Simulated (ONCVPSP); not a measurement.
**Cobalt: generating and testing an ONCV potential**

Do these settings give a usable potential? It is generated, then checked for transferability, scattering, ghosts and hardness.

Program: ONCVPSP 4.0.1.1 (patched build). Reference atom: LDA (Perdew-Wang 92), scalar-relativistic, spherical and spin-unpolarised. All values are calculated.

## Step 1: Settings

Typed settings, in words:

```json
{
 "element": "cobalt (Co, Z = 27)",
 "type": "optimised norm-conserving Vanderbilt (ONCV)",
 "frozen core": "[Ne]",
 "valence charge": "17",
 "reference configuration": "3s2 3p6 3d7 4s2",
 "partial waves": "3s+4s: rc 1.20 bohr, ncon 4, nbas 8, qcut 10.5 1/bohr, 3 projectors, debl 0.6 Ha; 3p: rc 1.25 bohr, ncon 3, nbas 7, qcut 12.6 1/bohr, 2 projectors, debl 3.6 Ha; 3d: rc 1.40 bohr, ncon 4, nbas 8, qcut 9.2 1/bohr, 2 projectors, debl 0.5 Ha",
 "local potential": "polynomial inside 1.15 bohr (lpopt 5, dvloc0 -1 Ha)",
 "core correction": "Teter function, fcfact 5.5, rcfact 1.4"
}
```

The nodes and maxima of the atom's own shells, from an earlier all-electron run, set the scale for the radii.

All-electron outer shells of the reference configuration (LDA (PZ), scalar-relativistic, ld1.x):

| shell | level (eV) | outermost node (bohr) | outermost maximum (bohr) |
| --- | --- | --- | --- |
| 2p | -769.46 | – | 0.17 |
| 3s | -101.87 | 0.31 | 0.67 |
| 3p | -65.51 | 0.28 | 0.68 |
| 3d | -8.46 | – | 0.66 |
| 4s | -5.68 | 0.96 | 2.29 |
| 4p | -1.39 | 1.05 | 3.21 |

## Step 2: The generation run

The input, Co.dat:

```
# ATOM AND REFERENCE CONFIGURATION
# atsym  z   nc   nv     iexc    psfile
  Co 27.00    3    4  -001012      upf
#
#   n    l    f
    1    0    2.00
    2    0    2.00
    2    1    6.00
    3    0    2.00
    3    1    6.00
    3    2    7.00
    4    0    2.00
#
# PSEUDOPOTENTIAL AND OPTIMIZATION
# lmax
    2
#
#   l,   rc,      ep,       ncon, nbas, qcut
    0    1.20    0.00    4    8   10.50
    1    1.25    0.00    3    7   12.60
    2    1.40    0.00    4    8    9.20
#
# LOCAL POTENTIAL
# lloc, lpopt,  rc(5),   dvloc0
    4    5    1.15   -1.00
#
# VANDERBILT-KLEINMAN-BYLANDER PROJECTORs
# l, nproj, debl
    0    3    0.60
    1    2    3.60
    2    2    0.50
#
# MODEL CORE CHARGE
# icmod, fcfact, rcfact
    3    5.50    1.40
#
# LOG DERIVATIVE ANALYSIS
# epsh1, epsh2, depsh
   -5.00    5.00    0.04
#
# OUTPUT GRID
# rlmax, drl
    6.00    0.01
#
# TEST CONFIGURATIONS
# ncnf
    4
# nvcnf
#   n    l    f
    4
    3    0    2.00
    3    1    6.00
    3    2    7.00
    4    0    1.00
#
    4
    3    0    2.00
    3    1    6.00
    3    2    7.00
    4    0    0.00
#
    4
    3    0    2.00
    3    1    6.00
    3    2    6.00
    4    0    0.00
#
    4
    3    0    2.00
    3    1    6.00
    3    2    7.50
    4    0    1.50
#
```

The run is started by

```bash
$ oncvpsp.x < Co.dat > Co.out
```

Output in Co.out (without the consistency checks and plot data):

```text
ONCVPSP  (Optimized Norm-Conservinng Vanderbilt PSeudopotential)
scalar-relativistic version 4.0.1.1, modified

#   n    l    f        energy (Ha)
    1    0    2.00    -2.7843962E+02
    2    0    2.00    -3.2967196E+01
    2    1    6.00    -2.8276502E+01
    3    0    2.00    -3.7437557E+00
    3    1    6.00    -2.4076513E+00
    3    2    7.00    -3.1094340E-01
    4    0    2.00    -2.0850416E-01

Reference configufation results
  iterations    30
  all-electron total energy (Ha)   -1.39077762D+03

Begin loop to  construct optimized pseudo wave functions
and semi-local pseudopoentials for all angular momenta

   Wellstate for l =  0  n =  5
     eigenvalue =   0.3915
     asymptotic potential =   0.8915
     half-point radius =  5.8734

Calculating optimized projector #   1

 for l=   0

    Fraction of norm inside rc  0.917690
    Optimizing pswf for qcut=  10.52 a_B^-1,  ecut=  55.30 Ha
    Residual kinetic energy error=  1.83D-06 Ha

    Energy error per electron        Cutoff
         Ha          eV             Ha
         0.01000     0.27211       28.89
         0.00100     0.02721       38.40
         0.00010     0.00272       45.45
         0.00001     0.00027       51.30

Calculating optimized projector #   2

 for l=   0

    Fraction of norm inside rc  0.033726
    Optimizing pswf for qcut=  10.52 a_B^-1,  ecut=  55.30 Ha
    Residual kinetic energy error=  1.03D-06 Ha

    Energy error per electron        Cutoff
         Ha          eV             Ha
         0.01000     0.27211       15.30
         0.00100     0.02721       32.45
         0.00010     0.00272       42.03
         0.00001     0.00027       49.08

Calculating optimized projector #   3

 for l=   0

    Fraction of norm inside rc  0.024516
    Optimizing pswf for qcut=  10.52 a_B^-1,  ecut=  55.30 Ha
    Residual kinetic energy error=  9.40D-07 Ha

    Energy error per electron        Cutoff
         Ha          eV             Ha
         0.01000     0.27211        9.42
         0.00100     0.02721       31.52
         0.00010     0.00272       41.71
         0.00001     0.00027       49.00

   Wellstate for l =  1  n =  5
     eigenvalue =   1.1923
     asymptotic potential =   1.6923
     half-point radius =  3.8515

Calculating optimized projector #   1

 for l=   1

    Fraction of norm inside rc  0.895464
    Optimizing pswf for qcut=  12.59 a_B^-1,  ecut=  79.25 Ha
    Residual kinetic energy error=  6.99D-09 Ha

    Energy error per electron        Cutoff
         Ha          eV             Ha
         0.01000     0.27211       30.07
         0.00100     0.02721       38.86
         0.00010     0.00272       46.65
         0.00001     0.00027       53.36

Calculating optimized projector #   2

 for l=   1

    Fraction of norm inside rc  0.043552
    Optimizing pswf for qcut=  12.59 a_B^-1,  ecut=  79.25 Ha
    Residual kinetic energy error=  1.33D-09 Ha

    Energy error per electron        Cutoff
         Ha          eV             Ha
         0.01000     0.27211       22.62
         0.00100     0.02721       32.10
         0.00010     0.00272       40.50
         0.00001     0.00027       47.65

   Wellstate for l =  2  n =  4
     eigenvalue =   0.1891
     asymptotic potential =   0.6891
     half-point radius =  8.8457

Calculating optimized projector #   1

 for l=   2

    Fraction of norm inside rc  0.772231
    Optimizing pswf for qcut=   9.21 a_B^-1,  ecut=  42.37 Ha
    Residual kinetic energy error=  6.60D-04 Ha

    Energy error per electron        Cutoff
         Ha          eV             Ha
         0.01000     0.27211       34.93
         0.00100     0.02721       41.45
         0.00010     0.00272      109.52
         0.00001     0.00027      140.57

Calculating optimized projector #   2

 for l=   2

    Fraction of norm inside rc  0.031065
    Optimizing pswf for qcut=   9.21 a_B^-1,  ecut=  42.37 Ha
    Residual kinetic energy error=  5.65D-05 Ha

    Energy error per electron        Cutoff
         Ha          eV             Ha
         0.01000     0.27211       26.27
         0.00100     0.02721       34.63
         0.00010     0.00272       41.09
         0.00001     0.00027       59.71

Construct Vanderbilt / Kleinmman-Bylander projectors

B matrix Hermiticity error, ll=   0
   1   2    3.6360E-04
   1   3   -3.6074E-04
   2   3    1.4532E-05

  Orthonormal projector coefficients  9.7866E+01  9.0916E+00  1.2480E+00

B matrix Hermiticity error, ll=   1
   1   2   -3.7338E-04

  Orthonormal projector coefficients  8.6468E-01 -8.3837E-01

B matrix Hermiticity error, ll=   2
   1   2    2.7175E-05

  Orthonormal projector coefficients -8.0649E+00 -3.2660E+00

Model core correction analysis
  based on d2Exc/dn_idn_j

d2excae - all-electron derivatives

   -4.107385D-02   -3.845233D-02   -2.861423D-02   -2.256205D-03
   -3.845246D-02   -3.691757D-02   -2.807821D-02   -2.740832D-03
   -2.861455D-02   -2.807842D-02   -2.542895D-02   -7.106564D-03
   -2.256203D-03   -2.740763D-03   -7.105186D-03   -2.904129D-02

d2excps - pseudofunction derivatives with no core correction

   -4.675549D-02   -4.269279D-02   -3.015915D-02   -2.753329D-03
   -4.269317D-02   -4.058583D-02   -3.036843D-02   -3.067751D-03
   -3.015943D-02   -3.036862D-02   -2.770721D-02   -7.039798D-03
   -2.753413D-03   -3.067703D-03   -7.038421D-03   -2.907655D-02

rms 2nd derivative error    2.535678E-03

rmatch, rhocmatch    0.4015   44.7037

Teter function model core charge with specified parameters

d2excps - pseudofunction derivatives with core correction

   -3.864173D-02   -3.712775D-02   -2.840722D-02   -2.229739D-03
   -3.712778D-02   -3.627592D-02   -2.885875D-02   -2.717285D-03
   -2.840734D-02   -2.885884D-02   -2.706404D-02   -6.935564D-03
   -2.229728D-03   -2.717211D-03   -6.934186D-03   -2.904242D-02

rms 2nd derivative error    9.312229E-04

Pseudoatom total energy -142.973358

Diagnostic tests using Vanderbilt-Kleinman-Bylander pseudopotentials
  1 or more projectors used as specified by nproj input data

   l    rcore       rmatch      e in        delta e   norm test  slope test

   0   1.2068812   1.2435247  -3.7437557   0.0000086   1.0001925   1.0001883
   0   1.2068812   1.2435247  -0.2085042   0.0000074   1.0000637   1.0000503
   0   1.2068812   1.2435247   0.3914958   0.0000624   1.0003818   1.0003818

   1   1.2509859   1.2889685  -2.4076513   0.0000031   1.0001743   1.0001881
   1   1.2509859   1.2889685   1.1923487   0.0000742   1.0002974   1.0002974

   2   1.4015675   1.4441222  -0.3109434  -0.0000044   1.0001153   1.0001232
   2   1.4015675   1.4441222   0.1890566  -0.0000015   1.0001988   1.0001988

 Testing for bound ghosts
   n   l    E NL Schr. Eq   E Basis Diag.   E Cutoff

   1   0       -3.743747       -3.743741    240.34
   2   0       -0.208497       -0.003370    240.34

   2   1       -2.407648       -2.407614    142.79

   3   2       -0.310948       -0.307779    175.45

 Testing for highly-localized positive-energy ghosts
       l    <radius>/rc     E Basis Diag.   E Cutoff

       0        0.237129       56.558269    240.34  WARNING - GHOST(+)

       0        0.456596      221.916113    240.34  WARNING - GHOST(+)

Test configuration 0

   n   l     f        eae           eps        diff
   1   0  2.0000 -278.43961764
   2   0  2.0000  -32.96719592
   2   1  6.0000  -28.27650171
   3   0  2.0000   -3.74375572   -3.74374717    8.56D-06
   3   1  6.0000   -2.40765133   -2.40764819    3.14D-06
   3   2  7.0000   -0.31094340   -0.31094781   -4.41D-06
   4   0  2.0000   -0.20850416   -0.20849679    7.37D-06

    Total energies and differences
      AE_ref= -1.39077762D+03  AE_tst= -1.39077762D+03  dif=  0.00D+00
      PS_ref= -1.42973358D+02  PS_tst= -1.42973358D+02  dif= -7.11D-13
      PSP excitation error=  7.11D-13

Test configuration 1

   n   l     f        eae           eps        diff
   1   0  2.0000 -278.76873356
   2   0  2.0000  -33.28926021
   2   1  6.0000  -28.59917884
   3   0  2.0000   -4.07085381   -4.07123436   -3.81D-04
   3   1  6.0000   -2.73511712   -2.73527581   -1.59D-04
   3   2  7.0000   -0.63530746   -0.63579073   -4.83D-04
   4   0  1.0000   -0.48042691   -0.48029476    1.32D-04

    Total energies and differences
      AE_ref= -1.39077762D+03  AE_tst= -1.39043626D+03  dif=  3.41D-01
      PS_ref= -1.42973358D+02  PS_tst= -1.42632030D+02  dif=  3.41D-01
      PSP excitation error=  2.85D-05

Test configuration 2

   n   l     f        eae           eps        diff
   1   0  2.0000 -279.15070235
   2   0  2.0000  -33.66025973
   2   1  6.0000  -28.97112778
   3   0  2.0000   -4.44798890   -4.44920824   -1.22D-03
   3   1  6.0000   -3.11245936   -3.11307150   -6.12D-04
   3   2  7.0000   -1.00676468   -1.00804503   -1.28D-03

    Total energies and differences
      AE_ref= -1.39077762D+03  AE_tst= -1.38980865D+03  dif=  9.69D-01
      PS_ref= -1.42973358D+02  PS_tst= -1.42004607D+02  dif=  9.69D-01
      PSP excitation error=  2.18D-04

Test configuration 3

   n   l     f        eae           eps        diff
   1   0  2.0000 -279.88273275
   2   0  2.0000  -34.41401654
   2   1  6.0000  -29.72276643
   3   0  2.0000   -5.15475253   -5.15502671   -2.74D-04
   3   1  6.0000   -3.81085402   -3.81073827    1.16D-04
   3   2  6.0000   -1.67140736   -1.66760781    3.80D-03

    Total energies and differences
      AE_ref= -1.39077762D+03  AE_tst= -1.38847857D+03  dif=  2.30D+00
      PS_ref= -1.42973358D+02  PS_tst= -1.40675037D+02  dif=  2.30D+00
      PSP excitation error=  7.30D-04

Test configuration 4

   n   l     f        eae           eps        diff
   1   0  2.0000 -278.34475435
   2   0  2.0000  -32.86055961
   2   1  6.0000  -28.17104747
   3   0  2.0000   -3.64890839   -3.64904012   -1.32D-04
   3   1  6.0000   -2.31541044   -2.31520733    2.03D-04
   3   2  7.5000   -0.23170755   -0.23233428   -6.27D-04
   4   0  1.5000   -0.18772930   -0.18747574    2.54D-04

    Total energies and differences
      AE_ref= -1.39077762D+03  AE_tst= -1.39081380D+03  dif= -3.62D-02
      PS_ref= -1.42973358D+02  PS_tst= -1.43009782D+02  dif= -3.64D-02
      PSP excitation error=  2.45D-04
```

Wall time 5.8 s (1 thread of Neoverse-N1, shared host).

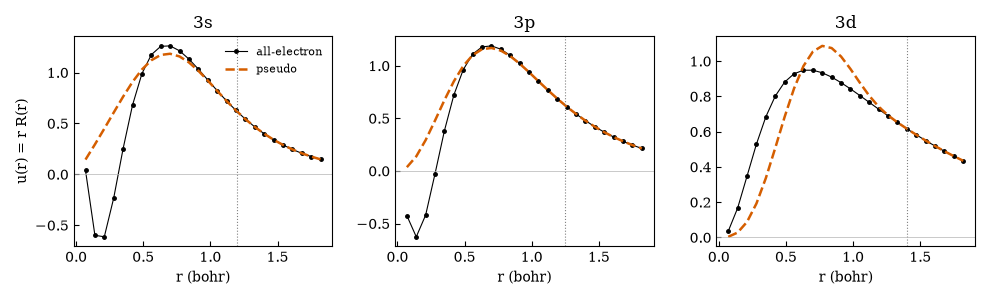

Bound waves of the atom and their pseudo partners (3s, 3p, 3d), with the matching radii dotted. The curves join 26 sampled radii, too few to resolve the innermost nodes.

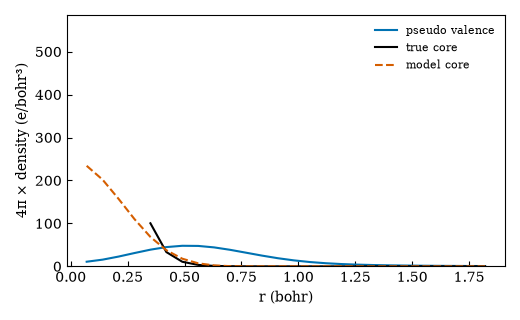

Valence density, true core and model core. The true core is left out near the nucleus, where the program caps it.

## Step 3: The configuration tests of the same run

The tests as a table, with energies relative to 3s2 3p6 3d7 4s2.

```tsv
valence configuration	charge	ΔE all-electron (eV)	error AE − PS (meV)
3s2 3p6 3d7 4s1	+1	9.289	+0.8
3s2 3p6 3d7 4s0	+2	26.367	+5.9
3s2 3p6 3d6 4s0	+3	62.560	+20
3s2 3p6 3d7.5 4s1.5	0	-0.984	+6.7
```

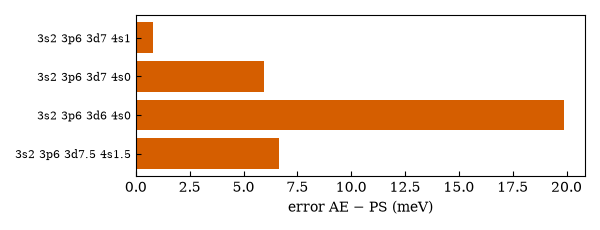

Error of the potential in each test configuration.

## Step 4: Scattering by logarithmic derivatives

Taken from the files of the generation run. The phase is arctan(r·R′/R) of the radial function R, unwrapped, with energies in Ha. A pole is an energy at which the radial function vanishes at the test radius. The pseudo phase is shifted by a multiple of π to meet the all-electron one at the reference energy. Levels narrower than the energy grid can be missing from the poles. The last column is the largest difference on the grid between −0.5 and +0.5 Ha.

```tsv
channel	radius (bohr)	reference (Ha)	poles AE	poles PS	window around the reference with phases within 0.05 rad (Ha)	largest difference near zero (rad)
s	1.22	-0.21	-2.78	-2.78	the whole range	0.000
p	1.27	-2.41	-1.49	-1.49	the whole range	0.000
d	1.42	-0.31	0.41	0.41	the whole range	0.000
```

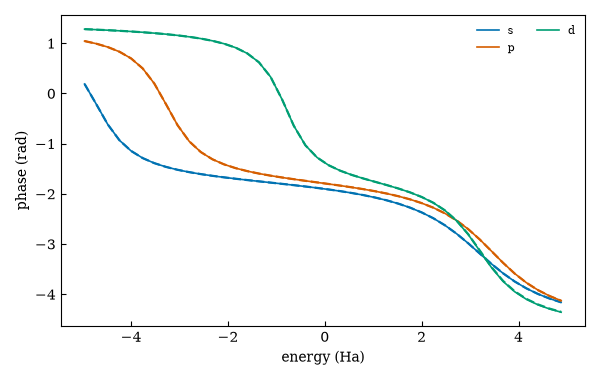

All-electron (solid) and pseudo (dashed) phases against energy.

## Step 5: Convergence and ghost test

From the same output: the cutoffs (Ha) at which the residual kinetic energy of the hardest occupied pseudo-wave falls to 1 and 0.1 mHa per electron are 41 Ha and 110 Ha.

The program's own ghost test: no bound ghost flagged; GHOST(+) flagged for s at 1539.0 eV, s at 6038.6 eV.

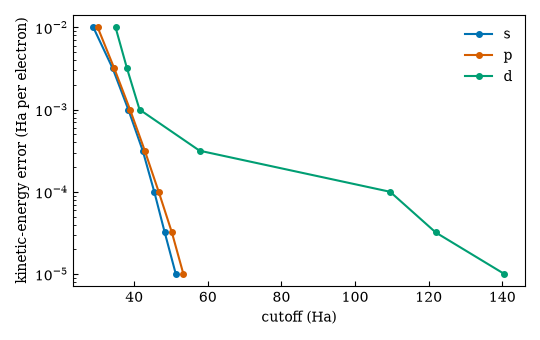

Convergence profile of the first projector's wave in each channel.

## Step 6: Summary of results

```
                                                quantity                                                   value
  cutoffs for 1 and 0.1 mHa per electron, occupied waves                                        41 Ha and 110 Ha
                                            bound ghosts                                              none found
                                          GHOST(+) flags  s at 1539 eV (1 near or above the test basis's cutoff)
                            largest test error (AE − PS)                            +20 meV, for 3s2 3p6 3d6 4s0
largest phase difference near zero energy, channels read                                               0.000 rad
 rms error of d²Exc/dn², without and with the model core                                       2.54 and 0.93 mHa
```

In words: By total energies transferability is good: the largest error is 20 meV on 62.6 eV, for 3s2 3p6 3d6 4s0. By its cutoff, 41 Ha for the looser tolerance, it is hard. The tighter tolerance needs 110 Ha, and converged work needs a cutoff nearer that. It is free of bound ghosts as far as tested. Near zero energy the phases of the channels with partial waves agree within 0.001 rad. The program also flags highly localised states, GHOST(+) (s). All of this concerns the isolated atom, not yet a solid.
